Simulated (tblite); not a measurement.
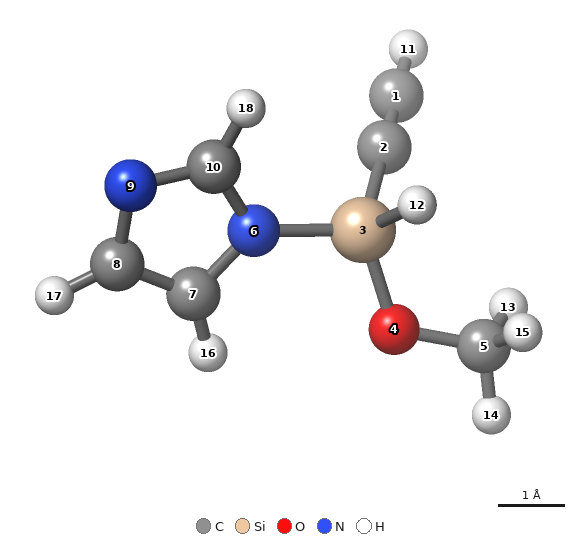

This is the input geometry for a relaxation of C₆H₈N₂OSi. Style: ball-and-stick. Shown from a free direction.

Theory: GFN2-xTB geometry optimisation, gas phase (tblite 0.8.0).

```xyz
18

C    -1.8418    2.3241    1.4205
C    -1.3562    1.4741    0.7345
Si   -0.5614    0.1226   -0.3086
O    -1.0904   -1.3913    0.1234
C    -2.4590   -1.7264   -0.0446
N     1.1752    0.1950   -0.2376
C     2.0101   -0.6744    0.4055
C     3.2811   -0.1867    0.1717
N     3.2279    0.9419   -0.6006
C     1.9387    1.1543   -0.8232
H    -2.2929    3.0860    2.0239
H    -0.9972    0.3402   -1.7184
H    -3.1103   -1.0897    0.5747
H    -2.6007   -2.7628    0.2617
H    -2.7508   -1.6421   -1.1044
H     1.6561   -1.5380    0.9752
H     4.2206   -0.5954    0.5080
H     1.5421    1.9748   -1.4066
```

Where does the relaxation end?

Answer. Over 63 geometry steps the energy falls by 0.228 eV. The largest move after the best rigid fit is that of H14, 0.38 Å. By element the largest moves are H 0.38 Å, O 0.25 Å, Si 0.25 Å, C 0.16 Å, N 0.14 Å. Near-neighbour distances that change, for instance: Si3–O4 1.661 → 1.616 Å, N9–C10 1.325 → 1.296 Å, Si3–H12 1.492 → 1.462 Å, C2–Si3 1.883 → 1.856 Å. Bond angles that change, for instance: Si3–O4–C5 119.5° → 128.2°, O4–Si3–N6 110.2° → 102.1°, O4–Si3–H12 106.6° → 113.5°. Cost: 1.4 s on 1 thread of Intel(R) Xeon(R) Processor @ 2.70GHz, with other jobs on the host.

Final geometry:

```xyz
18

C    -1.8059    2.3432    1.4001
C    -1.3446    1.5310    0.6428
Si   -0.6418    0.2522   -0.5043
O    -1.0630   -1.2493   -0.0818
C    -2.3462   -1.7873    0.0270
N     1.0908    0.2120   -0.3168
C     1.8786   -0.6935    0.3513
C     3.1594   -0.2533    0.2443
N     3.1915    0.9082   -0.4732
C     1.9573    1.1520   -0.7844
H    -2.2030    3.0585    2.0625
H    -0.9685    0.5823   -1.8908
H    -2.9609   -1.1879    0.7015
H    -2.2552   -2.7996    0.4216
H    -2.8323   -1.8219   -0.9502
H     1.4526   -1.5510    0.8276
H     4.0611   -0.6859    0.6291
H     1.6210    1.9966   -1.3510
```

The end point in the same view:

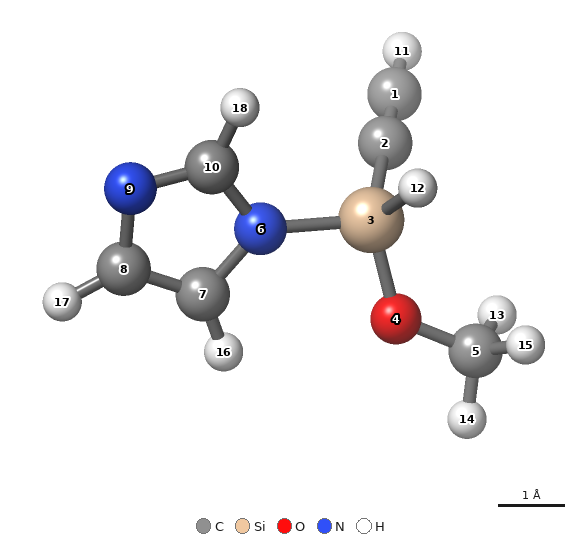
